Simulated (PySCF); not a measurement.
C2H4F2OSi: geometry relaxation

C2H4F2OSi, SMILES O=C[SiH2]C(F)F, computed with PBE0-D3(BJ)/def2-SVP geometry optimisation, gas phase (PySCF 2.14.0).

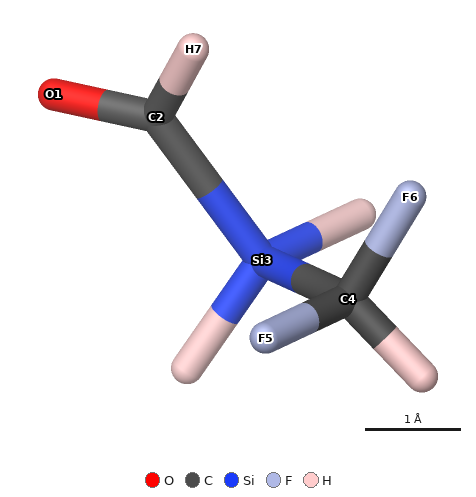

Fig. 1: The structure as given in the input (stick view, seen at a tilt; atoms are numbered from 1 in the order of the input). Bond lengths as drawn: C–F 1.36 Å, C–H 1.11 to 1.13 Å, C–O 1.21 Å, C–Si 1.90 to 1.94 Å and H–Si 1.45 to 1.46 Å.

**The input**
```
{"job": {"xc": "PBE0", "basis": "def2-SVP", "d3": "d3bj", "grid": 1, "shake": 0.01, "kind": "geom"}, "charge": 0, "multiplicity": 1}
O      2.586130     0.899780    -0.553840
C      1.626490     0.520290     0.083070
Si     0.196070    -0.556440    -0.661200
C     -1.325240    -0.013760     0.346260
F     -1.629370     1.297850     0.139920
F     -1.124870    -0.149860     1.683300
H      1.576720     0.768630     1.166910
H     -0.014460    -0.267180    -2.065930
H      0.446420    -1.953190    -0.301470
H     -2.287450    -0.567050     0.141940
```

The first line tells a small driver script what to run in PySCF; the rest is the geometry in Å.

Machine: 1 CPU thread, shared host.

Launched with:
```bash
OMP_NUM_THREADS=1 python <driver script> task.json out
```

**Log**
```
step   0  E = -642.13078355  max force = 0.038525
step   1  E = -642.13381396  max force = 0.013673
step   2  E = -642.13441294  max force = 0.004433
step   3  E = -642.13449620  max force = 0.003026
step   4  E = -642.13458932  max force = 0.000544
step   5  E = -642.13460156  max force = 0.000325
optimisation converged
```

**Trajectory as extended XYZ (Å, eV, eV/Å), 6 frames, from step=0 to step=5**
```
10
Properties=species:S:1:pos:R:3:forces:R:3 step=0 energy=-17473.26863
O     2.5861    0.8998   -0.5538   -0.5735  -0.2303   0.1360
C     1.6265    0.5203    0.0831    0.7987   0.0968  -0.5997
Si    0.1961   -0.5564   -0.6612    0.3414   0.7148   0.9657
C    -1.3252   -0.0138    0.3463   -1.9810  -0.0395   0.3184
F    -1.6294    1.2978    0.1399    0.3788   0.1327  -0.2898
F    -1.1249   -0.1499    1.6833    0.5325  -0.2007   0.0995
H     1.5767    0.7686    1.1669   -0.2228   0.0218   0.3439
H    -0.0145   -0.2672   -2.0659   -0.0676  -0.0196  -0.7369
H     0.4464   -1.9532   -0.3015    0.1001  -0.5508  -0.0813
H    -2.2875   -0.5671    0.1419    0.6934   0.0749  -0.1558
10
Properties=species:S:1:pos:R:3:forces:R:3 step=1 energy=-17473.35109
O     2.3126    1.2755   -0.6891    0.6074   0.3334  -0.4380
C     1.5914    0.6934    0.0656   -0.7031  -0.1424   0.4868
Si    0.2590   -0.5439   -0.5789   -0.1917  -0.0789  -0.1277
C    -1.3688   -0.1430    0.3769    0.6509  -0.0390  -0.1768
F    -1.6833    1.1606    0.1612   -0.1216  -0.0429   0.1227
F    -1.1062   -0.3186    1.7027   -0.1822   0.0884   0.0291
H     1.6047    0.9185    1.1696    0.1114  -0.0827   0.0030
H     0.0533   -0.3291   -2.0374    0.0243  -0.0133  -0.0058
H     0.6157   -1.9625   -0.2932    0.0583  -0.0304   0.0432
H    -2.2277   -0.7725    0.1018   -0.2538   0.0078   0.0637
10
Properties=species:S:1:pos:R:3:forces:R:3 step=2 energy=-17473.36739
O     2.3574    1.2820   -0.6634   -0.0790  -0.0428  -0.1161
C     1.5786    0.7099    0.0541    0.1274  -0.0411   0.2279
Si    0.2537   -0.5425   -0.5934   -0.0747   0.0996  -0.1323
C    -1.3653   -0.1454    0.3728   -0.0331  -0.0385   0.0540
F    -1.7080    1.1514    0.1634    0.0260   0.0719  -0.0543
F    -1.1200   -0.2994    1.7043    0.0480  -0.0296   0.0128
H     1.6114    0.8867    1.1661   -0.0671  -0.0101  -0.0067
H     0.0501   -0.3408   -2.0541   -0.0170  -0.0256   0.0048
H     0.6362   -1.9545   -0.2935    0.0483   0.0405   0.0424
H    -2.2436   -0.7691    0.1229    0.0212  -0.0242  -0.0326
10
Properties=species:S:1:pos:R:3:forces:R:3 step=3 energy=-17473.36965
O     2.3386    1.2586   -0.6793    0.0008   0.0406   0.1511
C     1.5743    0.7078    0.0722    0.0160  -0.1285  -0.1556
Si    0.2531   -0.5364   -0.5960   -0.0472   0.0571   0.0319
C    -1.3640   -0.1448    0.3691   -0.1245  -0.0768   0.0286
F    -1.7064    1.1532    0.1602    0.0280   0.0482  -0.0353
F    -1.1183   -0.3012    1.7006    0.0434  -0.0161  -0.0076
H     1.6129    0.8900    1.1827    0.0245   0.0525  -0.0452
H     0.0541   -0.3366   -2.0573    0.0049  -0.0010   0.0181
H     0.6489   -1.9430   -0.2901    0.0188   0.0134   0.0195
H    -2.2426   -0.7693    0.1170    0.0353   0.0106  -0.0054
10
Properties=species:S:1:pos:R:3:forces:R:3 step=4 energy=-17473.37219
O     2.3478    1.2660   -0.6635    0.0033  -0.0191   0.0193
C     1.5762    0.7007    0.0683   -0.0125   0.0257  -0.0214
Si    0.2489   -0.5361   -0.5981    0.0075   0.0107  -0.0264
C    -1.3662   -0.1442    0.3686    0.0112  -0.0280   0.0004
F    -1.7015    1.1560    0.1557   -0.0076  -0.0015   0.0077
F    -1.1103   -0.3009    1.6983   -0.0140   0.0060  -0.0127
H     1.6018    0.8863    1.1778    0.0044  -0.0104   0.0074
H     0.0489   -0.3404   -2.0591   -0.0015  -0.0045   0.0001
H     0.6485   -1.9400   -0.2865    0.0114  -0.0015   0.0122
H    -2.2434   -0.7692    0.1175   -0.0020   0.0226   0.0134
10
Properties=species:S:1:pos:R:3:forces:R:3 step=5 energy=-17473.37252
O     2.3537    1.2634   -0.6572   -0.0018  -0.0115   0.0001
C     1.5747    0.7011    0.0688    0.0095   0.0109   0.0014
Si    0.2486   -0.5346   -0.6007   -0.0003   0.0073  -0.0167
C    -1.3670   -0.1441    0.3668    0.0010  -0.0087   0.0063
F    -1.7035    1.1559    0.1544   -0.0002   0.0046  -0.0011
F    -1.1107   -0.2995    1.6964   -0.0007  -0.0008  -0.0032
H     1.5981    0.8824    1.1791   -0.0073  -0.0036   0.0079
H     0.0493   -0.3420   -2.0621   -0.0025  -0.0040  -0.0005
H     0.6528   -1.9365   -0.2846    0.0064   0.0019   0.0064
H    -2.2454   -0.7677    0.1184   -0.0041   0.0039  -0.0007
```

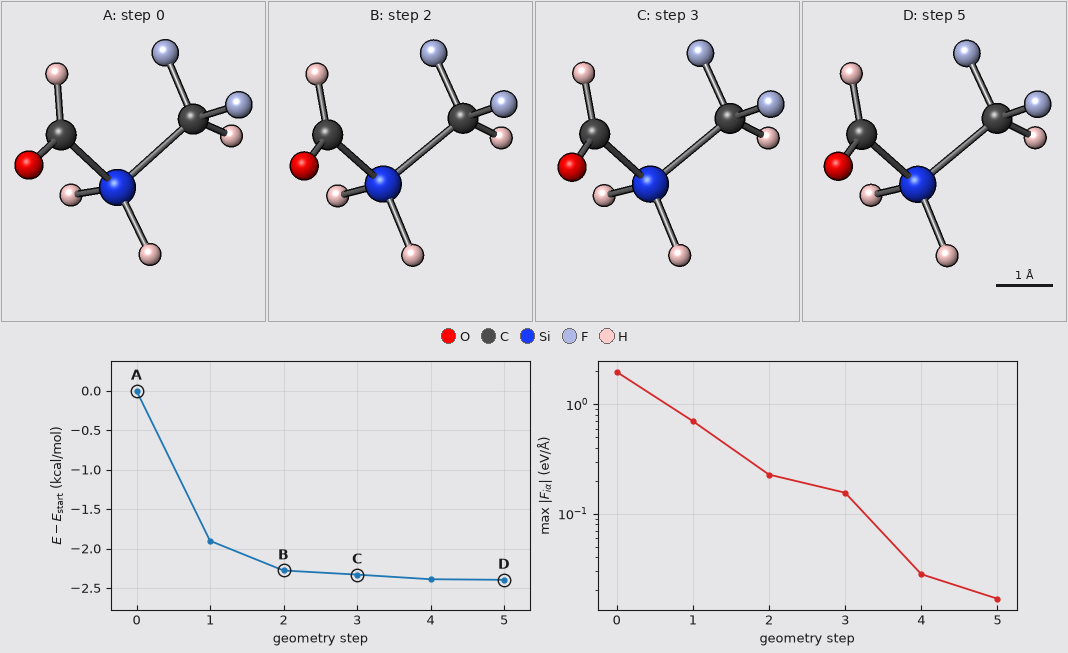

Fig. 2: Frames of the relaxation (ball-and-stick view, seen at a tilt) above the curves, on which the letters mark them (steps are counted from 0).

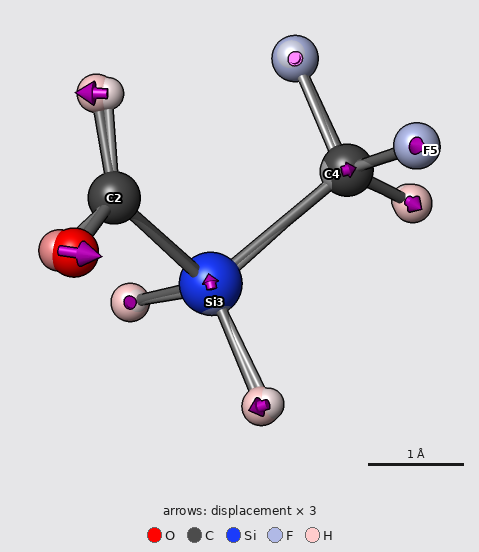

Fig. 3: Start (faint) and end (solid) with the displacements as pink arrows, magnified 3 times (ball-and-stick view, seen at a tilt). The two geometries are laid on each other by the best rigid fit. Over 5 geometry steps the energy falls by 2.40 kcal/mol. The largest force component goes from 2 to 0.017 eV/Å. The largest move after the best rigid fit is that of O1, 0.17 Å. Largest moves by element: O 0.17 Å, H 0.12 Å, F 0.07 Å, Si 0.06 Å, C 0.06 Å. Among the contacts that change: Si3–H8 1.450 → 1.487 Å, Si3–H9 1.464 → 1.493 Å, C4–H10 1.129 → 1.106 Å, Si3–C4 1.904 → 1.923 Å. Among the angles that change: H8–Si3–H9 117.0° → 111.5°, Si3–C4–F6 112.0° → 108.0°, F5–C4–H10 104.7° → 107.9°. (Atoms are counted from 1 in the order of the input.)

**Key numbers**

| quantity | value |
| --- | --- |
| outcome | converged |
| total energy | −642.134602 hartree |
| dipole moment | 2.54 D |
| point group | C1 |
| wall time | 23 s |
| peak memory | 0.45 GiB |

Hardware used: one thread of Arm Neoverse V1. The machine was shared with other jobs.
